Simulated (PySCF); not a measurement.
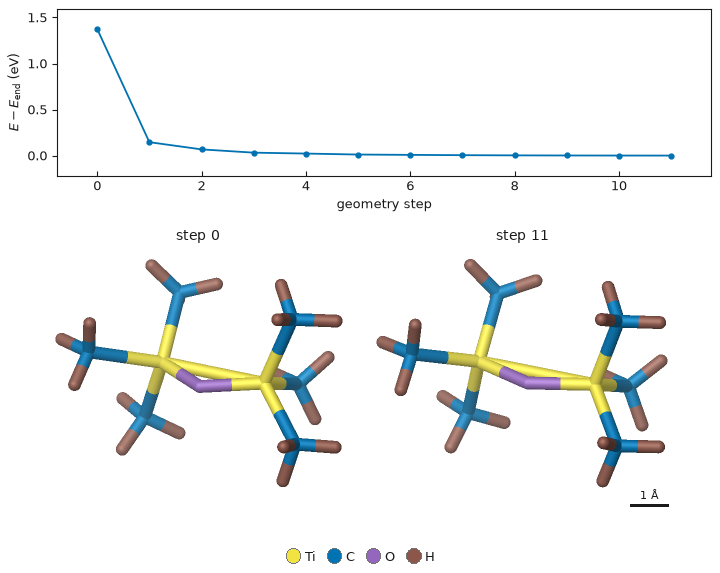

First and last geometry of a relaxation of C$_{6}$H$_{18}$OTi$_{2}$, with the history of the run. The picture is a stick view, seen at a tilt.

The start comes from GFN2-xTB. Its atoms were then displaced at random by about 0.03 Å.

Theory: PBE0-D3(BJ)/def2-SVP geometry optimisation, gas phase in PySCF 2.14.0, density-fitted response routines. 

Q: What do the curves and the structures tell?

A: It converged. The atom that moves furthest after the best rigid fit is an H atom (0.31 Å). Largest moves by element: H 0.31 Å, O 0.23 Å, Ti 0.22 Å, C 0.18 Å. Among the contacts that change: Ti–Ti 3.007 → 3.380 Å, C–Ti 2.173 → 2.058 Å, O–Ti 1.676 → 1.786 Å, C–Ti 2.146 → 2.059 Å. Bond angles that change, for instance: Ti–O–Ti 125.3° → 142.3°, C–Ti–O 120.1° → 110.3°, O–Ti–Ti 27.6° → 18.9°. After 11 geometry steps the energy has fallen by 1.375 eV.

| step | E − E(0), eV |
| --- | --- |
| 0 | 0.0000 |
| 1 | -1.2292 |
| 2 | -1.3075 |
| 3 | -1.3430 |
| 4 | -1.3530 |
| 5 | -1.3636 |
| 6 | -1.3672 |
| 7 | -1.3704 |
| 8 | -1.3725 |
| 9 | -1.3738 |
| 10 | -1.3744 |
| 11 | -1.3748 |

The PBE0-D3(BJ)/def2-SVP geometry optimisation behind this (27 atoms in its input) needed 7.6 min of wall time on 2 threads of Intel Xeon Platinum 8259CL, with a peak memory of 1.7 GiB. The host was shared with other jobs.
